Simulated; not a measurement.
# The 3-layer 1T-SnS2 (AA) between two gates

How do the bands of the 3-layer 1T-SnS2 (AA) follow a displacement field between two gates?

Program: an electronic-structure code. Level of theory: plane-wave DFT, PBE-D3(BJ), built-in PAW. Results are calculated unless marked as measured.

## (1) Starting point

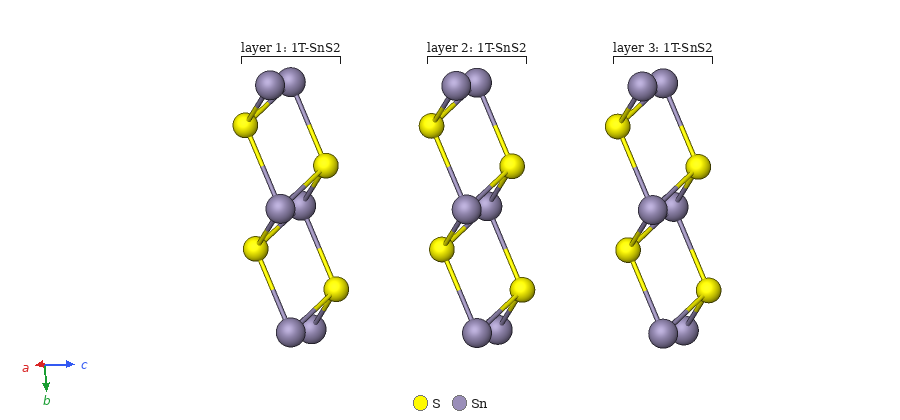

Start, viewed from the side, with the c axis across the page; sulfur yellow, tin purple. 1×2×1 cells are drawn. Some periodic images of atoms are drawn too.

The cell holds 9 atoms: 6 S and 3 Sn. Its edges and angles: a = 3.700 Å, b = 3.700 Å, c = 53.846 Å, α = 90.0°, β = 90.0°, γ = 120.0°. Regions: layer 1: 1T-SnS2, 3 atoms (2 S and 1 Sn); layer 2: 1T-SnS2, 3 atoms (2 S and 1 Sn); layer 3: 1T-SnS2, 3 atoms (2 S and 1 Sn). Vacuum lies along c.

## (2) Relaxation

The starting cell is a guess, so the in-plane lattice and the atoms are relaxed first, with the slab cut off from its images along the normal.

Contents of input.yaml:

```yaml
crystal:
  lattice:
    - [3.7, 0.0, 0.0]
    - [-1.85, 3.204293994, 0.0]
    - [0.0, 0.0, 53.84550053]
  atoms:
    - { symbol: S, position: [0.6666666667, 0.3333333333, 0.3937190627] }
    - { symbol: Sn, position: [0.0, 0.0, 0.4105743879] }
    - { symbol: S, position: [0.3333333333, 0.6666666667, 0.4274297131] }
    - { symbol: S, position: [0.6666666667, 0.3333333333, 0.4831446748] }
    - { symbol: Sn, position: [0.0, 0.0, 0.5] }
    - { symbol: S, position: [0.3333333333, 0.6666666667, 0.5168553252] }
    - { symbol: S, position: [0.6666666667, 0.3333333333, 0.5725702869] }
    - { symbol: Sn, position: [0.0, 0.0, 0.5894256121] }
    - { symbol: S, position: [0.3333333333, 0.6666666667, 0.6062809373] }
  periodic: [true, true, false]
kpoints:
  mp_grid: { grid: [12, 12, 1] }
hamiltonian:
  xc: pbe
  dispersion: d3bj
scf:
  occupations: { method: fermi_dirac, width: 0.05 }
  convergence: { dr2_threshold: 1.0e-09 }
relax:
  f_tol: 0.004
  max_steps: 90
  cell: {}
output:
  write_potential: true
  write_density: true
  volumetric_format: npy
```

The run is started by

```bash
$ dft run input.yaml --threads 4 --pin off --max-ram 6144MiB --backend cpu --events-out ev --progress --plain --runs-dir out
```

Numbers of over 12 decimals in the logs are rounded to 6 here.

Output:

```text
Warning: relax.cell: scf.convergence.dr2_threshold = 1e-9 eV is looser than the 1.95690676886e-10 eV advised for a relaxation that steers and ends on the stress (1e-10 eV for each atom of the cell: 9, times the square of relax.cell.stress_2d_tol = 0.05 N/m over 21.4 Å (the atoms' height at the walk's start and 5 Å past either face), 2.331e-2 GPa, over a crystal's default 0.05). What an SCF threshold leaves in a stress goes as its square root, and in the free energy as the threshold itself, and one threshold admits the most on a small cell: [figures from the program's tests cut] Set scf.convergence.dr2_threshold to 1.95690676886e-10 eV or tighter. [rest of the remark cut]
Engine: dft, x86_64-unknown-linux-gnu
Pseudopotentials: kind: paw
Pseudopotential: S, paw, valence charge 6, recommended cutoff 420 eV (normal), S.paw
Pseudopotential: Sn, paw, valence charge 14, recommended cutoff 420 eV (normal), Sn.paw
Functional definition: PBE
  parameter kappa = 0.804
  parameter beta = 0.066725
  exchange = pbe_x(kappa = kappa, mu = beta*pi^2/3)
  correlation = pbe_c(beta = beta)
Crystal: 9 atoms, lattice volume = 638.386 Å³
Basis set: ecut = 420 eV, 12527 PW (Γ), exchange–correlation on 50×50×720 points (8 copies of the dense FFT grid, shifted against one another)
Bands: 48, of which v1, the nominal top of the filled ones, is band 39 counted from 1 (38 counted from 0)
Symmetry: 12 space group operations
Space group: P-3m1 (ITA 164), of the structure as read, at distance tolerance 8.6e-5 Å
k-points: 19 of 144
Non-local potential: S, projectors of the file, l = 0: 2, l = 1: 2, l = 2: 2
Non-local potential: Sn, projectors of the file, l = 0: 2, l = 1: 2, l = 2: 2, l = 3: 2
PAW form: soft (Blöchl's): semilocal exchange-correlation on the pseudo side does not see the compensation charge
PAW one-centre angular grid: S, 110 points (default); XC on 64 Gauss nodes
PAW one-centre angular grid: Sn, 590 points (default); XC on 64 Gauss nodes
Initial density: superposition of atomic densities (neutral atoms: chi_scale 0, normalization atom), corrected by the library's trained network
Initial wavefunctions: pseudopotential atomic-orbital guess
Functional: x = pbe(κ = 0.804, μ = 0.219515), c = pbe(β = 0.066725)
SCF iter   1: F=—  HF=-23480.479506 eV  |F-HF|=—  |Δ(HF+E_count)|=         —  Δρ=2.43e-3  dr2=5.48e-2  ethr=1.77e-3  ⟨swp⟩=24.2  Hψ=8197  notcnv=0  defer=8
preconditioner: auto → Resta (q_TF=auto, 1.922 Å⁻¹)  ε∞=1.6  [insulator: Δε(μ)=1.201 eV  Ē_g=16.503 eV  σ=0.050 eV  W_gap=1.00  n_scr=32 (ndim 8)  ℏωp=13.0 eV  f_vac=0.718  D(μ)=0.00/eV (n_scr^D=0)  ε∞_Penn≈1.6  vacuum switching on, ρ_ref=2.0e-2 e/Å³]
SCF iter   2: F=—  HF=-23480.458707 eV  |F-HF|=—  |Δ(HF+E_count)|=   2.08e-2  Δρ=8.08e-4  dr2=4.43e-3  ethr=7.03e-5  ⟨swp⟩=3.5  Hψ=2321  notcnv=0  defer=50
SCF iter   3: F=—  HF=-23480.459217 eV  |F-HF|=—  |Δ(HF+E_count)|=   5.10e-4  Δρ=3.97e-4  dr2=3.77e-3  ethr=5.68e-6  ⟨swp⟩=3.9  Hψ=2402  notcnv=0  defer=51
SCF iter   4: F=—  HF=-23480.459088 eV  |F-HF|=—  |Δ(HF+E_count)|=   1.29e-4  Δρ=2.18e-4  dr2=3.82e-4  ethr=4.83e-6  ⟨swp⟩=2.8  Hψ=1322  notcnv=0  defer=49
SCF iter   5: F=—  HF=-23480.459414 eV  |F-HF|=—  |Δ(HF+E_count)|=   3.26e-4  Δρ=6.29e-5  dr2=3.31e-5  ethr=4.90e-7  ⟨swp⟩=3.7  Hψ=1909  notcnv=0  defer=49
SCF iter   6: F=—  HF=-23480.459547 eV  |F-HF|=—  |Δ(HF+E_count)|=   1.33e-4  Δρ=1.42e-5  dr2=1.25e-6  ethr=4.24e-8  ⟨swp⟩=3.3  Hψ=2102  notcnv=0  defer=49
SCF iter   7: F=—  HF=-23480.459588 eV  |F-HF|=—  |Δ(HF+E_count)|=   4.11e-5  Δρ=3.90e-6  dr2=1.03e-7  ethr=1.60e-9  ⟨swp⟩=3.3  Hψ=2144  notcnv=0  defer=49
SCF iter   8: F=—  HF=-23480.459588 eV  |F-HF|=—  |Δ(HF+E_count)|=   2.05e-7  Δρ=1.01e-6  dr2=6.92e-9  ethr=1.32e-10  ⟨swp⟩=3.1  Hψ=1811  notcnv=0  defer=49
SCF iter   9: F=-23480.459588 eV  HF=-23480.459588 eV  |F-HF|=1.86e-10  |Δ(HF+E_count)|=   2.42e-8  Δρ=2.96e-7  dr2=7.81e-10  ethr=1.28e-12  ⟨swp⟩=14.1  Hψ=8746  notcnv=0
SCF 1 converged in 9 iterations: F = -23480.459588 eV  dr2 = 7.81e-10
  greatest PAW one-centre occupation: 0.994 electrons in one spin orbital (limit 2), on the Sn atom at site 4 (counted from 0), in its partial waves of l = 2
relax step   1: F+E_penalty+E_count = -23480.45958832 eV  Δ(F+E_penalty+E_count) = +0.000e0 eV  max|allowed force component| = 6.119e0 eV/Å  Δτ_max = 0.0000 Å  P = +73.956 N/m  Ω = 638.386 Å³  fix = [c, alpha, beta]  reactions: c +0.000 N/m  (9 SCF iters, accepted)
Crystal: 9 atoms, lattice volume = 667.045 Å³
Basis set: ecut = 420 eV, 13067 PW (Γ), exchange–correlation on 50×50×720 points (8 copies of the dense FFT grid, shifted against one another)
Initial density: handed on by an earlier stage of this run
Initial wavefunctions: those handed on with the density
iter 1 solved again at ethr=6.89e-4 eV; its pass at ethr=3.10e-3 eV (dr2=5.37e-1 eV) is discarded
SCF iter   1: F=—  HF=-23487.511683 eV  |F-HF|=—  |Δ(HF+E_count)|=         —  Δρ=7.17e-3  dr2=5.36e-1  ethr=6.89e-4  ⟨swp⟩=3.7  Hψ=6753  notcnv=0  defer=3
preconditioner: auto → Resta (q_TF=auto, 1.908 Å⁻¹)  ε∞=1.6  [insulator: Δε(μ)=0.791 eV  Ē_g=15.918 eV  σ=0.050 eV  W_gap=1.00  n_scr=32 (ndim 8)  ℏωp=12.7 eV  f_vac=0.714  D(μ)=0.00/eV (n_scr^D=0)  ε∞_Penn≈1.6  vacuum switching on, ρ_ref=1.8e-2 e/Å³]
SCF iter   2: F=—  HF=-23487.373950 eV  |F-HF|=—  |Δ(HF+E_count)|=   1.38e-1  Δρ=3.04e-3  dr2=3.34e-2  ethr=6.87e-4  ⟨swp⟩=5.4  Hψ=1827  notcnv=0  defer=8
SCF iter   3: F=—  HF=-23487.377374 eV  |F-HF|=—  |Δ(HF+E_count)|=   3.42e-3  Δρ=1.51e-3  dr2=2.22e-2  ethr=4.29e-5  ⟨swp⟩=4.4  Hψ=2323  notcnv=0  defer=24
SCF iter   4: F=—  HF=-23487.377486 eV  |F-HF|=—  |Δ(HF+E_count)|=   1.12e-4  Δρ=8.57e-4  dr2=1.69e-2  ethr=2.85e-5  ⟨swp⟩=3.6  Hψ=1642  notcnv=0  defer=50
SCF iter   5: F=—  HF=-23487.375670 eV  |F-HF|=—  |Δ(HF+E_count)|=   1.82e-3  Δρ=2.76e-4  dr2=1.27e-3  ethr=2.16e-5  ⟨swp⟩=3.2  Hψ=1174  notcnv=0  defer=51
SCF iter   6: F=—  HF=-23487.375515 eV  |F-HF|=—  |Δ(HF+E_count)|=   1.54e-4  Δρ=5.87e-5  dr2=5.68e-5  ethr=1.63e-6  ⟨swp⟩=3.2  Hψ=1590  notcnv=0  defer=49
SCF iter   7: F=—  HF=-23487.375460 eV  |F-HF|=—  |Δ(HF+E_count)|=   5.56e-5  Δρ=1.97e-5  dr2=3.01e-6  ethr=7.28e-8  ⟨swp⟩=3.1  Hψ=1842  notcnv=0  defer=48
SCF iter   8: F=—  HF=-23487.375496 eV  |F-HF|=—  |Δ(HF+E_count)|=   3.64e-5  Δρ=7.26e-6  dr2=5.61e-7  ethr=3.86e-9  ⟨swp⟩=3.0  Hψ=2075  notcnv=0  defer=47
SCF iter   9: F=—  HF=-23487.375496 eV  |F-HF|=—  |Δ(HF+E_count)|=   7.08e-8  Δρ=3.09e-6  dr2=1.24e-7  ethr=7.20e-10  ⟨swp⟩=3.2  Hψ=1746  notcnv=0  defer=47
[...]
relax step   7: F+E_penalty+E_count = -23490.88859155 eV  Δ(F+E_penalty+E_count) = -9.162e-2 eV  max|allowed force component| = 8.136e-2 eV/Å  Δτ_max = 0.1954 Å  P = -0.157 N/m  Ω = 635.592 Å³  energy of the carried Pulay correction = +5.433e-4 eV  fix = [c, alpha, beta]  reactions: c -0.000 N/m  (10 SCF iters, accepted)
relax step   8: F+E_penalty+E_count = -23490.93865691 eV  Δ(F+E_penalty+E_count) = -5.007e-2 eV  max|allowed force component| = 3.287e-2 eV/Å  Δτ_max = 0.1958 Å  P = +0.327 N/m  Ω = 629.164 Å³  energy of the carried Pulay correction = +1.802e-3 eV  fix = [c, alpha, beta]  reactions: c +0.000 N/m  (10 SCF iters, accepted)
relax step   9: F+E_penalty+E_count = -23490.95310434 eV  Δ(F+E_penalty+E_count) = -1.445e-2 eV  max|allowed force component| = 1.381e-2 eV/Å  Δτ_max = 0.1447 Å  P = +0.445 N/m  Ω = 626.616 Å³  energy of the carried Pulay correction = +2.305e-3 eV  fix = [c, alpha, beta]  reactions: c +0.000 N/m  (10 SCF iters, accepted)
relax step  10: F+E_penalty+E_count = -23490.95274225 eV  Δ(F+E_penalty+E_count) = +3.621e-4 eV  max|allowed force component| = 6.154e-2 eV/Å  Δτ_max = 0.0473 Å  P = -0.090 N/m  Ω = 629.638 Å³  energy of the carried Pulay correction = +1.709e-3 eV  fix = [c, alpha, beta]  reactions: c -0.000 N/m  (9 SCF iters, accepted)
relax step  11: F+E_penalty+E_count = -23490.95440397 eV  Δ(F+E_penalty+E_count) = -1.662e-3 eV  max|allowed force component| = 1.843e-3 eV/Å  Δτ_max = 0.0145 Å  P = -0.009 N/m  Ω = 627.900 Å³  energy of the carried Pulay correction = +2.051e-3 eV  fix = [c, alpha, beta]  reactions: c -0.000 N/m  (8 SCF iters, accepted)
relax step  12: F+E_penalty+E_count = -23490.95445182 eV  Δ(F+E_penalty+E_count) = -4.784e-5 eV  max|allowed force component| = 4.505e-4 eV/Å  Δτ_max = 0.0073 Å  P = -0.000 N/m  Ω = 627.752 Å³  energy of the carried Pulay correction = +2.080e-3 eV  fix = [c, alpha, beta]  reactions: c -0.000 N/m  (8 SCF iters, accepted)
relax step  13: F+E_penalty+E_count = -23490.95359430 eV  Δ(F+E_penalty+E_count) = +8.575e-4 eV  max|allowed force component| = 4.834e-4 eV/Å  Δτ_max = 0.0000 Å  P = -0.100 N/m  Ω = 627.752 Å³  fix = [c, alpha, beta]  reactions: c -0.000 N/m  stress off target by 9.97e-2 N/m on what of the cell is left free  SCF on the basis re-selected at this cell (its energy is not comparable with the rows above)  (5 SCF iters)
relax step  14: F+E_penalty+E_count = -23490.95365547 eV  Δ(F+E_penalty+E_count) = -6.117e-5 eV  max|allowed force component| = 1.593e-3 eV/Å  Δτ_max = 0.0030 Å  P = -0.026 N/m  Ω = 627.352 Å³  energy of the carried Pulay correction = +3.403e-5 eV  fix = [c, alpha, beta]  reactions: c -0.000 N/m  (7 SCF iters, accepted)
iter 1 solved again at ethr=3.59e-7 eV; its pass at ethr=3.10e-3 eV (dr2=2.80e-4 eV) is discarded
SCF iter   1: F=—  HF=-23490.953477 eV  |F-HF|=—  |Δ(HF+E_count)|=         —  Δρ=1.36e-6  dr2=5.80e-9  ethr=3.59e-7  ⟨swp⟩=5.3  Hψ=10036  notcnv=0
eigensolver tolerance schedule: the retry pair's looser diagonalisation over-reported the residual by 48339.11 of it (diagonalisation noise at an unbounded share of the residual, at the tolerance the schedule requests for it); recorded, not acted on — ethr = c·dr2/N_el stays at c = 1.0e-1
SCF iter   2: F=—  HF=-23490.953621 eV  |F-HF|=—  |Δ(HF+E_count)|=   1.44e-4  Δρ=8.86e-7  dr2=4.40e-9  ethr=7.43e-12  ⟨swp⟩=7.2  Hψ=4483  notcnv=0
SCF iter   3: F=—  HF=-23490.953621 eV  |F-HF|=—  |Δ(HF+E_count)|=   1.25e-9  Δρ=5.85e-7  dr2=1.32e-9  ethr=5.64e-12  ⟨swp⟩=1.7  Hψ=1002  notcnv=0
SCF iter   4: F=-23490.953621 eV  HF=-23490.953621 eV  |F-HF|=1.82e-10  |Δ(HF+E_count)|=  5.09e-11  Δρ=4.31e-7  dr2=7.17e-10  ethr=1.28e-12  ⟨swp⟩=17.9  Hψ=7919  notcnv=0
SCF 15 converged in 4 iterations: F = -23490.953621 eV  dr2 = 7.17e-10
relax step  15: F+E_penalty+E_count = -23490.95362097 eV  Δ(F+E_penalty+E_count) = +3.451e-5 eV  max|allowed force component| = 1.588e-3 eV/Å  Δτ_max = 0.0000 Å  P = -0.026 N/m  Ω = 627.352 Å³  fix = [c, alpha, beta]  reactions: c -0.000 N/m  stress off target by 2.57e-2 N/m on what of the cell is left free  SCF on the basis re-selected at this cell (its energy is not comparable with the rows above)  (4 SCF iters)
basis re-selected at this cell: Δ(F+E_penalty+E_count) = +3.451e-5 eV, ΔP = +0.000 N/m vs the last step (what re-selecting the basis moved, of the pressure what is left beyond the Pulay correction that the steps carried, after the strain that the cell walked since its last selection, with what the two solves' SCF thresholds leave and, on support functions, any second-order correction that the steps lacked; it is no m [...]
SCF converged after 4 iterations
Free energy (F): -23490.953621 eV
Harris-Foulkes:  -23490.953621 eV  (|F-HF|=1.82e-10)
Internal energy: -23490.953621 eV  (E = F + TS)
E sigma→0 (E₀):  -23490.953621 eV
Entropy (-TS):   -0.000000 eV (-0.000 meV/atom)
Fermi energy:    -5.911718 eV
--- Per-component energies (eV) ---
  E_band       = -1378.642299
  E_kinetic    = 1201.020366
  E_local      = -374641.616457  (includes V_loc(G=0)·N_el)
  E_nonlocal   = 80.984516
  E_hartree    = 186955.793081
  E_xc         = -1723.885729
  E_vxc        = -805.911508  (∫ρ·V_xc dr)
  E_paw        = -16029.625930  (= ΣΔE_a)
  E_vpaw       = -1124.700004  (= ΣTr[D̂ρ^β])
  E_aug_tail   = 0.000008  (compensation charges beyond the density's cutoff)
  E_ewald      = 180669.024258
  E_disp       = -2.647734  (pairwise vdW)
  E_smearing   = -0.000000  (= −TS)
  E_closure    = -0.000000  (closes the sum)
  Σ components = -23490.953621   (vs F -23490.953621, Δ=0.00e0)
--- Forces (eV/Å), atoms counted from 1 ---
  atom   1  S      0.00000000    -0.00000000     0.00102085
  atom   2  Sn    -0.00000000     0.00000000     0.00017345
  atom   3  S      0.00000000     0.00000000    -0.00107440
  atom   4  S      0.00000000    -0.00000000     0.00158754
  atom   5  Sn     0.00000000    -0.00000000     0.00000000
  atom   6  S      0.00000000     0.00000000    -0.00158754
  atom   7  S      0.00000000    -0.00000000     0.00107440
  atom   8  Sn     0.00000000    -0.00000000    -0.00017345
  atom   9  S      0.00000000     0.00000000    -0.00102085
  max |Σ_I F_I| component: 5.78e-19 eV/Å
--- 2D stress c σ (N/m, compression-positive) ---
       -0.025692      -0.000000      -0.000000
       -0.000000      -0.025692      -0.000000
       -0.000000      -0.000000      -0.000000
  P = ½ c Tr σ = -0.0257 N/m
--- Band table (eV; the first three rows and the last of 19) ---
  k-point 0: bands = [... 35 lower, -6.8867, -6.8766, -6.8474, -6.8474, -4.6408, -4.1908, -3.7458, -2.9766, ... 5 higher]
  k-point 1: bands = [... 35 lower, -6.9023, -6.8187, -6.7807, -6.7703, -4.2353, -3.9577, -3.6930, -2.5868, ... 5 higher]
  k-point 2: bands = [... 35 lower, -6.9083, -6.8009, -6.7562, -6.7287, -3.9831, -3.8421, -3.7061, -2.1682, ... 5 higher]
  k-point 18: bands = [... 35 lower, -7.4386, -7.4386, -7.0458, -7.0458, -4.5424, -4.1473, -3.7579, -1.1209, ... 5 higher]
  the weakly bound empty levels are not read free of the cell's end (no_gap_told)
--- Relaxed structure (13 steps of the walk, 13 accepted, 2 SCFs on fresh bases) ---
  F+E_penalty+E_count = -23490.95362097 eV   max|allowed force component| = 1.588e-3 eV/Å   (the final SCF, on the basis selected at the relaxed cell)
  cell:  # Å, volume = 627.3523 Å³
    - [3.667885, 0.0, 0]
    - [-1.833943, 3.176482, 0]
    - [0, 0, 53.84550053]
  atoms:
    - { symbol: S, position: [0.666667, 0.333333, 0.364483] }
    - { symbol: Sn, position: [-1.9991914262259068e-17, 0, 0.392014] }
    - { symbol: S, position: [0.333333, 0.666667, 0.419501] }
    - { symbol: S, position: [0.666667, 0.333333, 0.472529] }
    - { symbol: Sn, position: [0, 0, 0.5] }
    - { symbol: S, position: [0.333333, 0.666667, 0.527471] }
    - { symbol: S, position: [0.666667, 0.333333, 0.580499] }
    - { symbol: Sn, position: [1.9991914262259062e-17, 0, 0.607986] }
    - { symbol: S, position: [0.333333, 0.666667, 0.635517] }
```

The job ended after 2.1 min (4 threads of Intel Xeon Platinum 8375C at 2.90GHz (Ice Lake), shared host; peak memory 1.5 GiB; 8.3 min of CPU time).

The steps of the relaxation:

```tsv
step	energy less that of the first step (eV)	largest force component (eV/Å)	volume (Å³)
1	0.0000	6.1187	638.39
2	-6.9159	3.3150	667.05
3	-9.4283	1.5540	664.17
4	-10.0180	0.3522	654.98
5	-10.2063	0.2128	650.48
6	-10.3374	0.1222	643.25
7	-10.4290	0.0814	635.59
8	-10.4791	0.0329	629.16
9	-10.4935	0.0138	626.62
10	-10.4932	0.0615	629.64
11	-10.4948	0.0018	627.90
12	-10.4949	0.0004	627.75
13*	-10.4940	0.0005	627.75
14	-10.4941	0.0016	627.35
15*	-10.4940	0.0016	627.35
```

Relaxation steps marked * repeat the geometry before them on a plane-wave basis chosen anew for their cell, so energy and pressure can jump there.

The run keeps the 12 symmetry operations that it works with, so distortions that break them were not tested.

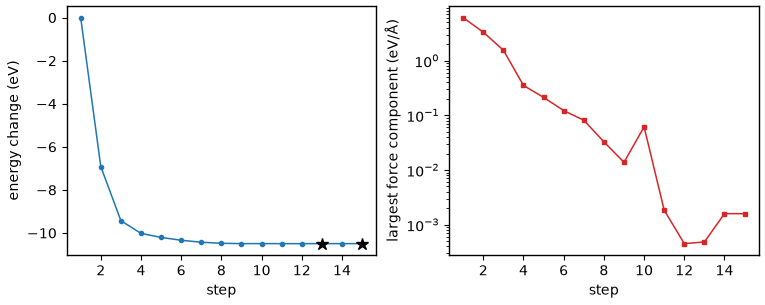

Energy and largest force along the relaxation. Stars mark steps on a basis chosen anew.

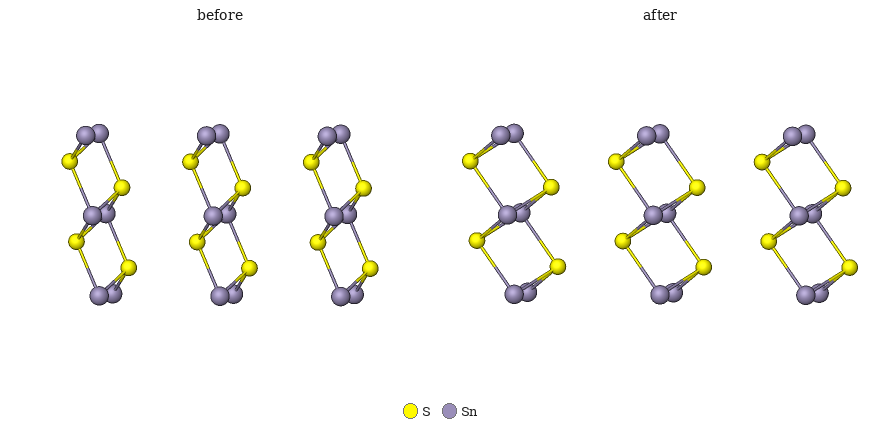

Before and after, at one scale.

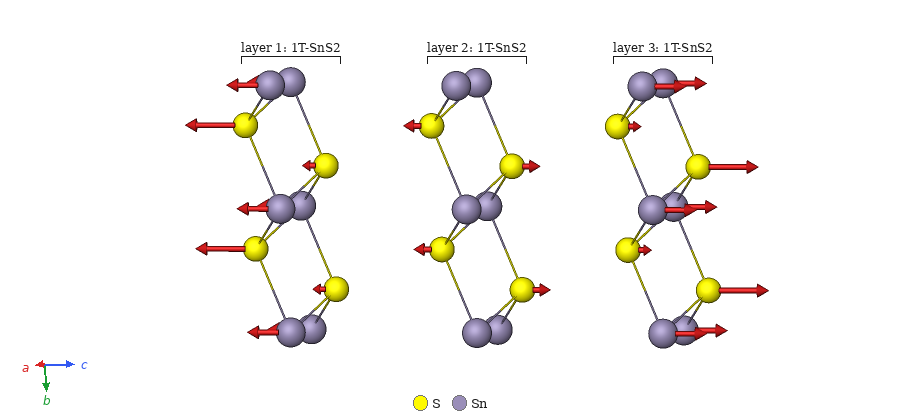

Displacements in the relaxation, scaled, measured against the changing cell; the longest in the cell stands for 1.57 Å. 1×2×1 cells are drawn. Some periodic images of atoms are drawn too.

```tsv
cell as run	before	after	change
a (Å)	3.700	3.668	-0.9 %
b (Å)	3.700	3.668	-0.9 %
```

The atoms that moved most (Å, along periodic axes as changes of fractional coordinates times the final cell, across vacuum about the mean position):

```tsv
atom	dx	dy	dz	length
S9	0.000	0.000	1.574	1.574
S1	0.000	0.000	-1.574	1.574
Sn8	0.000	0.000	0.999	0.999
Sn2	0.000	0.000	-0.999	0.999
S6	0.000	0.000	0.572	0.572
S4	0.000	0.000	-0.572	0.572
S7	0.000	0.000	0.427	0.427
S3	0.000	0.000	-0.427	0.427
```

The lattice constant a goes from 3.700 to 3.668 Å.

(Continued in part 2 of 3.)

[Logs are printed without paths, hosts, clocks, repeated set-up lines and the standing remarks that a program may print on its own settings, such as how far it seeks lower states.]

[Hosts, paths, dates, database ids (printed as entryN), source tags and the programs' standing remarks are cut or masked in the printed files.]

[Maps of the electrostatic potential energy from the program leave out the sawtooth potential of an applied field or a dipole correction, so their vacuum need not be flat; planar profiles and work functions include it.]
